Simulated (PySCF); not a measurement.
## C5H8OS: one change and its effect

System: C5H8OS.
Method of run 1: GIAO PBE0/pcSseg-1 NMR shielding, non-relativistic, IEF-PCM dimethylsulfoxide (PySCF 2.14.0).

The geometry comes from this level: GFN2-xTB. Text and figures count atoms from 1; the logs count them from 0 in places.

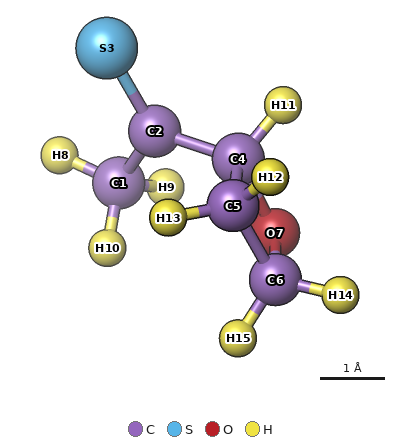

**Figure 1.** The structure (ball-and-stick view, seen at a tilt; atoms are numbered from 1 in the order of the input).

Input, run 1:
```
{"job": {"kind": "nmr", "xc": "PBE0", "basis": "pcSseg-1", "solvent": "dimethylsulfoxide", "pop": false}, "charge": 0, "multiplicity": 1}
C      2.019819    -0.447598    -0.050963
C      1.085140     0.399526     0.726458
S      1.547868     1.743907     1.511232
C     -0.353963    -0.007440     0.748918
C     -1.290195     0.816873    -0.159712
C     -1.579084    -0.526303    -0.831565
O     -0.658329    -1.203517     0.026851
H      3.039510    -0.084186     0.037657
H      1.950794    -1.477202     0.300902
H      1.719828    -0.456679    -1.099758
H     -0.698701    -0.069502     1.789130
H     -2.127655     1.288372     0.344834
H     -0.775041     1.545185    -0.780908
H     -2.596178    -0.905254    -0.702885
H     -1.288224    -0.608193    -1.882105
```

The first line tells a small driver script what to run in PySCF; the rest is the geometry in Å.

Launched with:
```bash
OMP_NUM_THREADS=1 python <driver script> task.json out
```

Hardware: 1 CPU thread, shared host.

Output (run 1):
```
coarse grid: 13104 points
cycle   1  E = -668.0793186826  dE =  9.926e-01  |g| = 6.086e-01  |ddm| = 3.553e+00
cycle   2  E = -667.9882733376  dE =  9.105e-02  |g| = 9.289e-01  |ddm| = 1.344e+00
cycle   3  E = -668.1524172331  dE = -1.641e-01  |g| = 1.030e-01  |ddm| = 8.871e-01
cycle   4  E = -668.1545840241  dE = -2.167e-03  |g| = 4.777e-02  |ddm| = 1.387e-01
cycle   5  E = -668.1551371957  dE = -5.532e-04  |g| = 1.612e-02  |ddm| = 6.082e-02
cycle   6  E = -668.1551949686  dE = -5.777e-05  |g| = 3.308e-03  |ddm| = 1.790e-02
cycle   7  E = -668.1551970318  dE = -2.063e-06  |g| = 8.479e-04  |ddm| = 3.130e-03
final grid: 121976 points
cycle   8  E = -668.2113201443  dE = -2.144e-05  |g| = 1.350e-02  |ddm| = 3.229e-02
cycle   9  E = -668.2112576149  dE =  6.253e-05  |g| = 2.157e-02  |ddm| = 2.846e-02
cycle  10  E = -668.2113586074  dE = -1.010e-04  |g| = 2.161e-03  |ddm| = 1.891e-02
cycle  11  E = -668.2113597590  dE = -1.152e-06  |g| = 2.794e-04  |ddm| = 2.039e-03
cycle  12  E = -668.2113597710  dE = -1.196e-08  |g| = 1.583e-04  |ddm| = 3.604e-04
cycle  13  E = -668.2113597762  dE = -5.185e-09  |g| = 2.478e-05  |ddm| = 1.613e-04
cycle  14  E = -668.2113597763  dE = -1.548e-10  |g| = 5.844e-06  |ddm| = 3.258e-05
converged SCF energy = -668.2113597763

GIAO shielding tensors (ppm)
atom      isotropic    diamagn.    paramagn.     s11        s22        s33       span
  0 C      142.277     246.521    -104.243    113.722    138.391    174.720     60.999
  1 C     -108.619     261.138    -369.756   -263.118   -199.805    137.067    400.185
  2 S     -244.599    1057.704   -1302.304  -1177.868   -235.376    679.446   1857.314
  3 C       91.224     247.078    -155.853     77.333     78.982    117.358     40.025
  4 C      149.646     251.192    -101.546    117.659    145.752    185.527     67.868
  5 C      117.188     246.679    -129.491     87.774     95.235    168.556     80.782
  6 O      282.311     399.929    -117.618    229.928    277.699    339.307    109.379
  7 H       28.447      28.740      -0.293     24.936     28.522     31.882      6.946
  8 H       28.177      28.595      -0.418     24.153     28.333     32.044      7.891
  9 H       28.048      29.198      -1.150     24.488     28.221     31.436      6.948
 10 H       25.834      30.510      -4.675     22.363     25.855     29.286      6.923
 11 H       28.193      29.930      -1.736     25.462     26.760     32.358      6.895
 12 H       29.112      30.828      -1.716     27.467     27.792     32.077      4.610
 13 H       26.723      28.486      -1.763     24.120     24.867     31.183      7.063
 14 H       26.879      29.355      -2.475     24.030     24.887     31.721      7.691
```

Run 2 used a changed input.

The two runs side by side:

| quantity | run 1 | run 2 |
| --- | --- | --- |
| outcome | converged | converged |
| total energy (hartree) | −668.211360 | −668.202486 |
| HOMO (eV) | −6.61 | −6.39 |
| LUMO (eV) | −2.09 | −2.03 |
| dipole moment (D) | 3.40 | 2.44 |
| shielding of C1 (ppm) | 142.3 | 143.5 |
| shielding of C2 (ppm) | −108.6 | −100.7 |
| shielding of S3 (ppm) | −244.6 | −385.8 |
| shielding of C4 (ppm) | 91.2 | 93.2 |
| shielding of C6 (ppm) | 117.2 | 118.2 |
| shielding of O7 (ppm) | 282.3 | 278.0 |
| shielding of H10 (ppm) | 28.0 | 28.4 |
| SCF iterations | 14 | 14 |
| basis functions | 166 | 166 |
| wall time (shared host) | 23 s | 27 s |

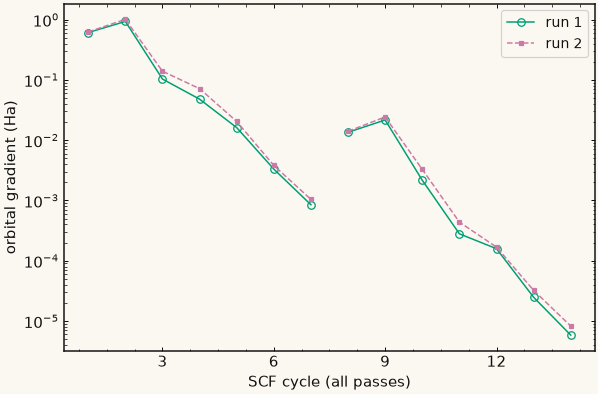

**Figure 2.** Convergence of the two runs: orbital gradient against the SCF cycle. A break in a curve parts two SCF passes (coarse and final grid). Run 1 takes 14 cycles in all, and run 2 takes 14.

Which change of the input explains these differences?

The change (lines with − go, lines with + come):
```diff
-"solvent": "dimethylsulfoxide"
-"pop": false
```

The total energy of run 2 is 5.6 kcal/mol higher: the change of the electrostatic solvation energy at this fixed geometry, without cavity or dispersion terms. The HOMO goes from −6.61 to −6.39 eV. The LUMO goes from −2.09 to −2.03 eV. The dipole moment goes from 3.40 to 2.44 D. Of all shieldings, the largest change is that of S3, by −141.2 ppm. The reaction field of the continuum polarises the molecule further, so the dipole moment is larger in solution. The number of SCF iterations is the same.

Output (run 2):
```
coarse grid: 13104 points
cycle   1  E = -668.0635565792  dE =  1.008e+00  |g| = 6.233e-01  |ddm| = 3.557e+00
cycle   2  E = -667.9424589609  dE =  1.211e-01  |g| = 1.006e+00  |ddm| = 1.515e+00
cycle   3  E = -668.1411058685  dE = -1.986e-01  |g| = 1.387e-01  |ddm| = 1.056e+00
cycle   4  E = -668.1449146670  dE = -3.809e-03  |g| = 7.140e-02  |ddm| = 2.162e-01
cycle   5  E = -668.1461916531  dE = -1.277e-03  |g| = 2.041e-02  |ddm| = 9.935e-02
cycle   6  E = -668.1462864975  dE = -9.484e-05  |g| = 3.795e-03  |ddm| = 2.427e-02
cycle   7  E = -668.1462892526  dE = -2.755e-06  |g| = 1.041e-03  |ddm| = 3.739e-03
final grid: 121976 points
cycle   8  E = -668.2024429310  dE = -1.810e-05  |g| = 1.400e-02  |ddm| = 3.237e-02
cycle   9  E = -668.2023495687  dE =  9.336e-05  |g| = 2.421e-02  |ddm| = 3.332e-02
cycle  10  E = -668.2024832401  dE = -1.337e-04  |g| = 3.268e-03  |ddm| = 2.505e-02
cycle  11  E = -668.2024859729  dE = -2.733e-06  |g| = 4.371e-04  |ddm| = 3.552e-03
cycle  12  E = -668.2024860040  dE = -3.108e-08  |g| = 1.680e-04  |ddm| = 5.271e-04
cycle  13  E = -668.2024860100  dE = -6.065e-09  |g| = 3.230e-05  |ddm| = 2.074e-04
cycle  14  E = -668.2024860103  dE = -2.999e-10  |g| = 8.243e-06  |ddm| = 6.006e-05
converged SCF energy = -668.2024860103

GIAO shielding tensors (ppm)
atom      isotropic    diamagn.    paramagn.     s11        s22        s33       span
  0 C      143.520     246.490    -102.970    117.633    138.019    174.909     57.276
  1 C     -100.749     260.695    -361.444   -261.150   -176.201    135.102    396.252
  2 S     -385.788    1057.054   -1442.842  -1537.390   -304.052    684.077   2221.467
  3 C       93.210     247.053    -153.842     78.333     80.421    120.877     42.544
  4 C      149.820     251.165    -101.344    118.689    146.451    184.321     65.632
  5 C      118.250     246.756    -128.506     89.456     97.466    167.827     78.370
  6 O      277.987     398.651    -120.664    224.618    273.167    336.178    111.560
  7 H       28.505      28.880      -0.375     25.051     28.546     31.916      6.866
  8 H       28.285      28.721      -0.436     24.310     28.497     32.049      7.739
  9 H       28.377      29.580      -1.204     24.882     28.668     31.580      6.697
 10 H       26.036      30.747      -4.712     22.613     26.079     29.416      6.803
 11 H       28.413      30.325      -1.912     25.720     26.988     32.531      6.812
 12 H       29.295      31.044      -1.749     27.618     28.038     32.229      4.611
 13 H       26.896      28.687      -1.792     24.394     25.013     31.280      6.886
 14 H       27.095      29.622      -2.527     24.235     25.146     31.905      7.669
```

Hardware used for the timed runs behind this: one thread of Arm Neoverse V1. The machines were shared with other jobs.
